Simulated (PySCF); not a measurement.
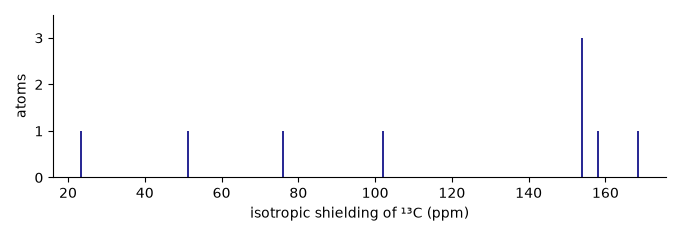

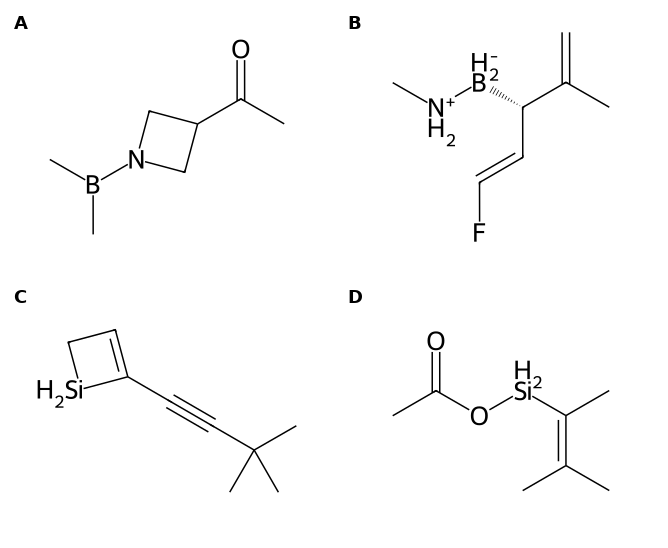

The sticks are computed shieldings of one of the molecules, for one fixed geometry (GFN2-xTB) with near-equal lines merged to their mean. Low shielding means a high chemical shift. Method: GIAO PBE0/pcSseg-1 NMR shielding, non-relativistic, gas phase (PySCF 2.14.0).

> Which molecule gives this pattern?

C, `CC(C)(C)C#CC1=CC[SiH2]1`. Its 9 C atoms give lines at 23.4, 51.1, 76.0, 101.9, 154.0 (3 atoms), 158.0, 168.4 ppm.

The geometry is semi-empirical. Around B, Si such bond lengths and angles can be off by a tenth of an ångström or more and by several degrees, and values that hang on the shape move with them.

Time and hardware: 4 timed runs behind this (PBE0/pcSseg-1 NMR shielding; inputs of 24 to 25 atoms) took 66 to 84 s of wall time each, on one thread of Arm Neoverse V1 or Arm Neoverse V2. The hosts were shared with other jobs, which can slow a run.
